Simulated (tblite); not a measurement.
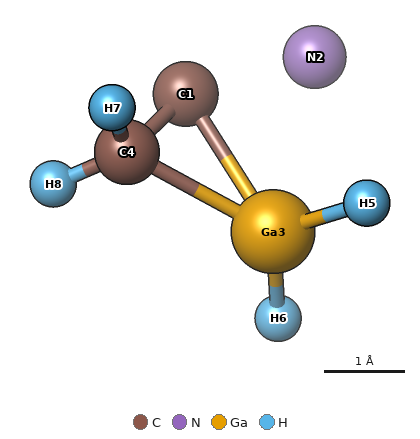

**Figure 1.** The structure (ball-and-stick view, seen at a tilt; atoms are numbered from 1 in the order of the input). Sticks mark near contacts. Bond lengths as drawn: C–C 1.41 Å, C–Ga 2.12 to 2.15 Å, C–H 1.09 Å and Ga–H 1.54 Å.

**Run report: C₂H₄GaN, energy and gradient calculation**

- system: C₂H₄GaN
- method: GFN1-xTB, R-SCC (tblite 0.8.0)

A bond length was changed on purpose from its optimised value.

Input (calc.py)
```python
# GFN1-xTB energy and gradient
import json
import numpy as np
from tblite.interface import Calculator
from tblite.interface import symbols_to_numbers

symbols = list(map(str, np.loadtxt("molecule.xyz", skiprows=2, usecols=0, dtype=str, ndmin=1)))
numbers = np.array(symbols_to_numbers(symbols))
positions = np.loadtxt("molecule.xyz", skiprows=2, usecols=(1, 2, 3), ndmin=2) / 0.52917721

calc = Calculator("GFN1-xTB", numbers, positions, charge=0, uhf=0)
calc.set("verbosity", 0)
calc.set("accuracy", 0.1)
sp = calc.singlepoint()

print(f"Energy: {sp.get('energy'):.8f} Eh")
eps = np.atleast_2d(sp.get("orbital-energies")) * 27.211386
occ = np.atleast_2d(sp.get("orbital-occupations"))
filled = occ.sum(axis=0) if eps.shape[0] == 1 else occ[0]
homo = np.nonzero(filled > 0.5)[0].max()
print("  MO   occupation   energy/eV")
for i in range(max(0, homo - 4), min(eps.shape[1], homo + 5)):
    print(f"{i + 1:4d} {filled[i]:10.4f} {eps[0, i]:12.4f}")
mu = sp.get("dipole") * 2.541746
print(f"Dipole moment: {np.linalg.norm(mu):.4f} D, components " + " ".join(f"{c:.4f}" for c in mu))
q = sp.get("charges")
g = sp.get("gradient")
print("atom     charge      dE/dx        dE/dy        dE/dz   (Eh/bohr)")
for i, s in enumerate(symbols):
    print(f"{s:<2}{i + 1:<3} {q[i]:9.4f} {g[i, 0]:12.7f} {g[i, 1]:12.7f} {g[i, 2]:12.7f}")
print(f"gradient norm {np.linalg.norm(g):.6f} Eh/bohr")
out = {k: np.asarray(sp.get(k)).tolist() for k in ("energy", "gradient", "charges", "dipole", "orbital-energies", "orbital-occupations")}
out.update(symbols=symbols, positions=(positions * 0.529177210903).tolist())
json.dump(out, open("results.json", "w"))
```

File molecule.xyz
```
8
start geometry
C      0.089869    -1.208381     0.286521
N      1.453650     0.134250     1.152040
Ga    -0.793401     0.476759    -0.725009
C     -0.991961    -1.623431    -0.515719
H      0.094169     1.011829    -1.864859
H     -1.597251     1.381379     0.227801
H     -0.688611    -2.296501    -1.319279
H     -1.809371    -2.053021     0.065751
```

Run on 1 thread of Intel Xeon @ 2.50GHz (Skylake/Cascade Lake), 189 GiB of memory available, shared host.

Launched with:
```bash
python calc.py
```

What the program printed
```
Energy: -10.52956826 Eh
  MO   occupation   energy/eV
   6     2.0000     -13.1320
   7     2.0000     -12.9085
   8     2.0000     -12.5235
   9     2.0000     -10.7074
  10     2.0000     -10.6180
  11     0.0000      -9.8035
  12     0.0000      -9.5134
  13     0.0000      -8.6140
  14     0.0000      -4.8025
Dipole moment: 7.2995 D, components -5.3568 -3.2327 -3.7599
atom     charge      dE/dx        dE/dy        dE/dz   (Eh/bohr)
C 1      0.0859   -0.0312942   -0.0533214   -0.0158898
N 2     -0.2914    0.0801055    0.0598277    0.0542042
Ga3      0.3266   -0.0236509   -0.0201725   -0.0154572
C 4     -0.0844   -0.0392471    0.0116453   -0.0338096
H 5     -0.0953    0.0035241    0.0047170    0.0003748
H 6     -0.0952    0.0019953    0.0050222    0.0022706
H 7      0.0769    0.0039226   -0.0037745    0.0046156
H 8      0.0768    0.0046446   -0.0039438    0.0036913
gradient norm 0.145617 Eh/bohr
```

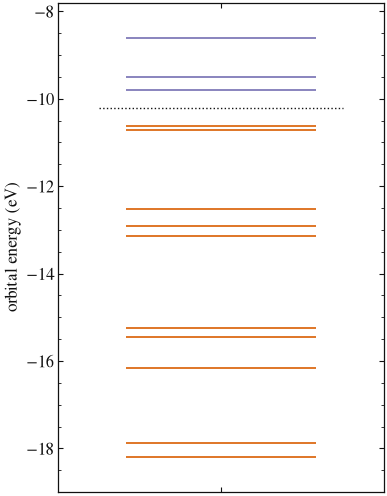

**Figure 2.** Orbital energies near the frontier; the dotted line parts filled from empty levels, and levels within 0.02 eV of each other stand side by side. Highest filled −10.62 eV, lowest empty −9.80 eV, 0.82 eV apart.

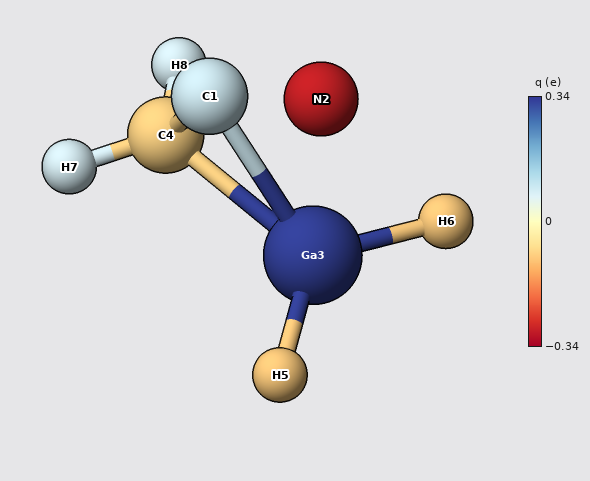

**Figure 3.** Mulliken charges, as the colour of each atom (ball-and-stick view, seen at a tilt; atoms are numbered from 1 in the order of the input). By element: C −0.08 to +0.09, N −0.29, Ga +0.33 and H −0.10 to +0.08 e.

Results in brief

```json
{"quantity": "outcome", "value": "converged"}
{"quantity": "total energy", "value": "−10.529568 hartree"}
{"quantity": "basis functions", "value": "29"}
{"quantity": "largest force", "value": "5.848 eV/Å"}
{"quantity": "HOMO", "value": "−10.62 eV"}
{"quantity": "LUMO", "value": "−9.80 eV"}
{"quantity": "dipole moment", "value": "7.30 D"}
{"quantity": "wall time", "value": "1.1 s"}
{"quantity": "peak memory", "value": "0.067 GiB"}
```
